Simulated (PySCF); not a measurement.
# H2O: NMR shifts at several levels of theory, part 2 of 2

PySCF 2.14.0. Atoms count from 0. Earlier steps stand in the parts before.

## (8) NMR shieldings: LC-wPBE/6-311G**

What the job is given:

```
{"job": {"kind": "nmr", "xc": "LC-wPBE", "basis": "6-311G**", "pop": false}, "charge": 0, "multiplicity": 1}
O      0.004291     0.378521    -0.002555
H     -0.768585    -0.189524    -0.011120
H      0.775774    -0.191535     0.001121
```

Method: GIAO LC-wPBE/6-311G** NMR shielding, non-relativistic, gas phase.

Standard output:

```text
coarse grid: 2328 points
cycle   1  E = -76.3341264917  dE = -7.212e-02  |g| = 6.294e-01  |ddm| = 9.539e-01
cycle   2  E = -76.3484596592  dE = -1.433e-02  |g| = 5.975e-01  |ddm| = 5.765e-01
cycle   3  E = -76.4022206643  dE = -5.376e-02  |g| = 2.687e-02  |ddm| = 2.599e-01
cycle   4  E = -76.4023304922  dE = -1.098e-04  |g| = 5.016e-03  |ddm| = 1.423e-02
cycle   5  E = -76.4023388348  dE = -8.343e-06  |g| = 5.857e-04  |ddm| = 7.531e-03
final grid: 21952 points
cycle   6  E = -76.4046894637  dE = -2.086e-05  |g| = 1.811e-03  |ddm| = 5.549e-03
cycle   7  E = -76.4046897784  dE = -3.148e-07  |g| = 2.769e-04  |ddm| = 8.239e-04
cycle   8  E = -76.4046897952  dE = -1.673e-08  |g| = 1.617e-04  |ddm| = 2.246e-04
cycle   9  E = -76.4046897994  dE = -4.257e-09  |g| = 5.676e-05  |ddm| = 1.011e-04
cycle  10  E = -76.4046898001  dE = -6.461e-10  |g| = 4.285e-06  |ddm| = 3.843e-05
converged SCF energy = -76.4046898001

GIAO shielding tensors (ppm)
atom      isotropic    diamagn.    paramagn.     s11        s22        s33       span
  0 O      347.848     383.124     -35.277    324.666    352.385    366.492     41.827
  1 H       31.678      30.850       0.827     24.633     26.168     44.233     19.600
  2 H       31.676      30.847       0.829     24.632     26.167     44.230     19.599
```

Wall time 0.4 s (1 thread, shared host).

In short: δ O0 0.0, H1 0.48 ppm (means over like atoms).

## (9) Shielding tensors: HSE06/6-311G**

What the job is given:

```
{"job": {"kind": "nmr", "xc": "HSE06", "basis": "6-311G**", "pop": false}, "charge": 0, "multiplicity": 1}
O      0.004291     0.378521    -0.002555
H     -0.768585    -0.189524    -0.011120
H      0.775774    -0.191535     0.001121
```

With the program's defaults for keys left out, this is: GIAO HSE06/6-311G** NMR shielding, non-relativistic, gas phase.

Standard output:

```text
coarse grid: 2328 points
cycle   1  E = -76.2829648124  dE =  2.324e-02  |g| = 6.973e-01  |ddm| = 9.632e-01
cycle   2  E = -76.2007719299  dE =  8.219e-02  |g| = 9.806e-01  |ddm| = 8.663e-01
cycle   3  E = -76.3674506594  dE = -1.667e-01  |g| = 2.454e-02  |ddm| = 5.297e-01
cycle   4  E = -76.3675517115  dE = -1.011e-04  |g| = 4.188e-03  |ddm| = 1.255e-02
cycle   5  E = -76.3675540073  dE = -2.296e-06  |g| = 5.073e-04  |ddm| = 1.987e-03
final grid: 21952 points
cycle   6  E = -76.3690831516  dE = -1.659e-05  |g| = 1.467e-03  |ddm| = 6.758e-03
cycle   7  E = -76.3690830188  dE =  1.328e-07  |g| = 1.471e-03  |ddm| = 1.192e-03
cycle   8  E = -76.3690834313  dE = -4.125e-07  |g| = 3.119e-04  |ddm| = 8.084e-04
cycle   9  E = -76.3690834082  dE =  2.304e-08  |g| = 1.874e-05  |ddm| = 1.565e-04
cycle  10  E = -76.3690834083  dE = -5.399e-11  |g| = 2.329e-06  |ddm| = 1.023e-05
converged SCF energy = -76.3690834083

GIAO shielding tensors (ppm)
atom      isotropic    diamagn.    paramagn.     s11        s22        s33       span
  0 O      342.883     383.065     -40.182    318.853    349.614    360.182     41.329
  1 H       31.761      30.702       1.059     24.771     26.362     44.150     19.379
  2 H       31.760      30.699       1.061     24.770     26.361     44.148     19.378
```

It took 0.5 s on 1 thread, shared host.

In short: δ O0 0.0, H1 0.33 ppm (means over like atoms).

## (10) Nuclear shieldings: revPBE/6-311G**

What the job is given:

```
{"job": {"kind": "nmr", "xc": "revPBE", "basis": "6-311G**", "pop": false}, "charge": 0, "multiplicity": 1}
O      0.004291     0.378521    -0.002555
H     -0.768585    -0.189524    -0.011120
H      0.775774    -0.191535     0.001121
```

Level: GIAO revPBE/6-311G** NMR shielding, non-relativistic, gas phase.

Standard output:

```text
coarse grid: 2328 points
cycle   1  E = -76.3086112707  dE =  7.167e-02  |g| = 7.809e-01  |ddm| = 9.753e-01
cycle   2  E = -76.0763028694  dE =  2.323e-01  |g| = 1.353e+00  |ddm| = 1.210e+00
cycle   3  E = -76.4147264347  dE = -3.384e-01  |g| = 3.894e-02  |ddm| = 8.628e-01
cycle   4  E = -76.4150248245  dE = -2.984e-04  |g| = 7.116e-03  |ddm| = 2.281e-02
cycle   5  E = -76.4150320371  dE = -7.213e-06  |g| = 9.601e-04  |ddm| = 3.662e-03
final grid: 21952 points
cycle   6  E = -76.4201060190  dE = -2.099e-05  |g| = 5.671e-03  |ddm| = 9.960e-03
cycle   7  E = -76.4200986803  dE =  7.339e-06  |g| = 8.380e-03  |ddm| = 6.397e-03
cycle   8  E = -76.4201098433  dE = -1.116e-05  |g| = 8.375e-04  |ddm| = 4.404e-03
cycle   9  E = -76.4201099672  dE = -1.239e-07  |g| = 2.651e-05  |ddm| = 4.150e-04
cycle  10  E = -76.4201099673  dE = -9.440e-11  |g| = 3.795e-06  |ddm| = 1.247e-05
converged SCF energy = -76.4201099673

GIAO shielding tensors (ppm)
atom      isotropic    diamagn.    paramagn.     s11        s22        s33       span
  0 O      341.811     382.579     -40.768    316.846    353.168    355.419     38.573
  1 H       32.200      30.942       1.258     25.359     27.103     44.140     18.781
  2 H       32.199      30.939       1.260     25.358     27.102     44.138     18.780
```

Wall time 0.3 s (1 thread, shared host).

This run: δ O0 0.0, H1 -0.06 ppm (means over like atoms).

## (11) Nuclear shieldings: OLYP/6-311G**

What the job is given:

```
{"job": {"kind": "nmr", "xc": "OLYP", "basis": "6-311G**", "pop": false}, "charge": 0, "multiplicity": 1}
O      0.004291     0.378521    -0.002555
H     -0.768585    -0.189524    -0.011120
H      0.775774    -0.191535     0.001121
```

Level: GIAO OLYP/6-311G** NMR shielding, non-relativistic, gas phase.

Standard output:

```text
coarse grid: 2328 points
cycle   1  E = -76.3033834298  dE =  7.080e-02  |g| = 7.826e-01  |ddm| = 9.804e-01
cycle   2  E = -76.0659574447  dE =  2.374e-01  |g| = 1.346e+00  |ddm| = 1.296e+00
cycle   3  E = -76.4121733508  dE = -3.462e-01  |g| = 3.737e-02  |ddm| = 9.408e-01
cycle   4  E = -76.4124580067  dE = -2.847e-04  |g| = 7.110e-03  |ddm| = 2.469e-02
cycle   5  E = -76.4124653185  dE = -7.312e-06  |g| = 8.647e-04  |ddm| = 3.316e-03
final grid: 21952 points
cycle   6  E = -76.4211821108  dE = -2.395e-05  |g| = 7.166e-03  |ddm| = 1.183e-02
cycle   7  E = -76.4211697455  dE =  1.237e-05  |g| = 1.074e-02  |ddm| = 8.339e-03
cycle   8  E = -76.4211886156  dE = -1.887e-05  |g| = 8.513e-04  |ddm| = 5.766e-03
cycle   9  E = -76.4211887466  dE = -1.311e-07  |g| = 2.373e-05  |ddm| = 4.626e-04
cycle  10  E = -76.4211887467  dE = -8.568e-11  |g| = 3.400e-06  |ddm| = 1.038e-05
converged SCF energy = -76.4211887467

GIAO shielding tensors (ppm)
atom      isotropic    diamagn.    paramagn.     s11        s22        s33       span
  0 O      344.779     382.172     -37.393    320.288    355.056    358.994     38.706
  1 H       32.118      30.895       1.222     25.246     26.974     44.133     18.887
  2 H       32.117      30.892       1.224     25.245     26.974     44.131     18.886
```

Wall time 0.3 s (1 thread, shared host).

Key values: δ O0 0.0, H1 0.00 ppm (means over like atoms).

## (12) Nuclear shieldings: HCTH407/6-311G**

What the job is given:

```
{"job": {"kind": "nmr", "xc": "HCTH407", "basis": "6-311G**", "pop": false}, "charge": 0, "multiplicity": 1}
O      0.004291     0.378521    -0.002555
H     -0.768585    -0.189524    -0.011120
H      0.775774    -0.191535     0.001121
```

Level: GIAO HCTH407/6-311G** NMR shielding, non-relativistic, gas phase.

Standard output:

```text
coarse grid: 2328 points
cycle   1  E = -76.3105871583  dE =  7.506e-02  |g| = 8.154e-01  |ddm| = 9.799e-01
cycle   2  E = -76.0702414291  dE =  2.403e-01  |g| = 1.375e+00  |ddm| = 1.272e+00
cycle   3  E = -76.4277977422  dE = -3.576e-01  |g| = 3.691e-02  |ddm| = 9.055e-01
cycle   4  E = -76.4280794935  dE = -2.818e-04  |g| = 7.095e-03  |ddm| = 2.439e-02
cycle   5  E = -76.4280865025  dE = -7.009e-06  |g| = 1.142e-03  |ddm| = 3.191e-03
final grid: 21952 points
cycle   6  E = -76.4362694468  dE = -2.522e-05  |g| = 2.159e-03  |ddm| = 8.788e-03
cycle   7  E = -76.4362693284  dE =  1.184e-07  |g| = 1.656e-03  |ddm| = 1.411e-03
cycle   8  E = -76.4362696349  dE = -3.065e-07  |g| = 1.036e-03  |ddm| = 1.302e-03
cycle   9  E = -76.4362698066  dE = -1.717e-07  |g| = 4.336e-05  |ddm| = 5.129e-04
cycle  10  E = -76.4362698068  dE = -2.792e-10  |g| = 3.485e-06  |ddm| = 2.458e-05
converged SCF energy = -76.4362698068

GIAO shielding tensors (ppm)
atom      isotropic    diamagn.    paramagn.     s11        s22        s33       span
  0 O      341.819     382.312     -40.493    316.994    352.466    355.997     39.003
  1 H       32.000      30.826       1.174     25.121     26.846     44.033     18.912
  2 H       31.999      30.823       1.176     25.120     26.846     44.031     18.911
```

Wall time 0.3 s (1 thread, shared host).

In short: δ O0 0.0, H1 0.05 ppm (means over like atoms).

## (13) NMR shieldings: wB97X/6-311G**

What the job is given:

```
{"job": {"kind": "nmr", "xc": "wB97X", "basis": "6-311G**", "pop": false}, "charge": 0, "multiplicity": 1}
O      0.004291     0.378521    -0.002555
H     -0.768585    -0.189524    -0.011120
H      0.775774    -0.191535     0.001121
```

With the program's defaults for keys left out, this is: GIAO wB97X/6-311G** NMR shielding, non-relativistic, gas phase.

Standard output:

```text
coarse grid: 2328 points
cycle   1  E = -76.3533520024  dE = -6.357e-02  |g| = 6.227e-01  |ddm| = 9.509e-01
cycle   2  E = -76.3644501359  dE = -1.110e-02  |g| = 6.052e-01  |ddm| = 5.825e-01
cycle   3  E = -76.4212503790  dE = -5.680e-02  |g| = 2.500e-02  |ddm| = 2.716e-01
cycle   4  E = -76.4213510067  dE = -1.006e-04  |g| = 4.987e-03  |ddm| = 1.293e-02
cycle   5  E = -76.4213583114  dE = -7.305e-06  |g| = 5.218e-04  |ddm| = 6.567e-03
final grid: 21952 points
cycle   6  E = -76.4243939755  dE = -1.907e-05  |g| = 3.169e-03  |ddm| = 8.075e-03
cycle   7  E = -76.4243942993  dE = -3.238e-07  |g| = 3.040e-03  |ddm| = 2.721e-03
cycle   8  E = -76.4243956871  dE = -1.388e-06  |g| = 1.225e-04  |ddm| = 1.330e-03
cycle   9  E = -76.4243956923  dE = -5.245e-09  |g| = 2.515e-05  |ddm| = 1.435e-04
cycle  10  E = -76.4243956925  dE = -2.459e-10  |g| = 4.983e-06  |ddm| = 3.837e-05
converged SCF energy = -76.4243956925

GIAO shielding tensors (ppm)
atom      isotropic    diamagn.    paramagn.     s11        s22        s33       span
  0 O      344.134     383.581     -39.447    320.295    349.163    362.946     42.651
  1 H       31.775      30.808       0.967     24.776     26.358     44.192     19.416
  2 H       31.774      30.805       0.969     24.775     26.358     44.190     19.415
```

Run time: 0.3 s. Hardware: 1 thread, shared host.

This run: δ O0 0.0, H1 0.45 ppm (means over like atoms).

## (14) Comparing the runs: NMR shifts

Isotropic shieldings (ppm), means over like atoms, with basis size and wall time:

```tsv
run	H1	O0	functions	time
mPW1PW91/6-311G**	31.76	342.3	30	0.3 s
WP04/6-311G**	31.84	327.6	30	0.3 s
B97-2/6-311G**	31.85	340.5	30	0.2 s
BHandHLYP/6-311G**	31.54	343.7	30	0.2 s
CAM-B3LYP/6-311G**	31.68	347.5	30	0.3 s
wB97X-D/6-311G**	31.77	341.2	30	0.3 s
LC-wPBE/6-311G**	31.68	347.8	30	0.4 s
HSE06/6-311G**	31.76	342.9	30	0.5 s
revPBE/6-311G**	32.20	341.8	30	0.3 s
OLYP/6-311G**	32.12	344.8	30	0.3 s
HCTH407/6-311G**	32.00	341.8	30	0.3 s
wB97X/6-311G**	31.77	344.1	30	0.3 s
```

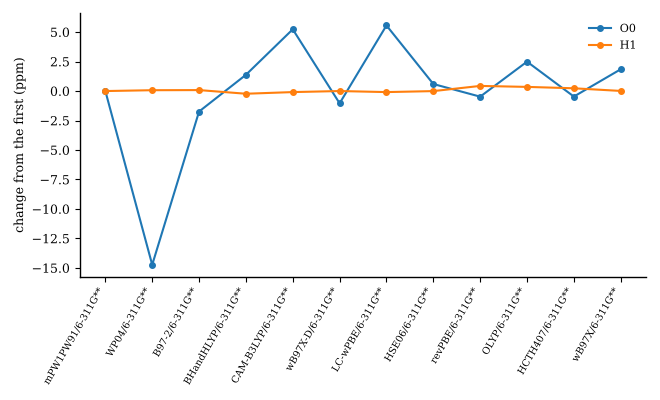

How the tabulated atoms move from run to run.

## (15) Summary of results

What follows sums up all 2 parts.

| quantity | value |
| --- | --- |
| ¹H shifts against TMS (mPW1PW91/6-311G**, means over atoms taken as alike) | 0.37 ppm |
| shieldings of O (mPW1PW91/6-311G**) | O0 342.3 ppm |
| range of the shielding of O0 | 327.6 to 347.8 ppm |

Single values in the summary come from the first run of each kind that ended normally (mPW1PW91/6-311G**), which need not be the best level. At mPW1PW91/6-311G**: The widest tensor belongs to O0: span 42 ppm, with a paramagnetic part of -41 ppm. Across the 12 runs the shielding of O0 moves most, between 327.6 (WP04/6-311G**) and 347.8 ppm (LC-wPBE/6-311G**).
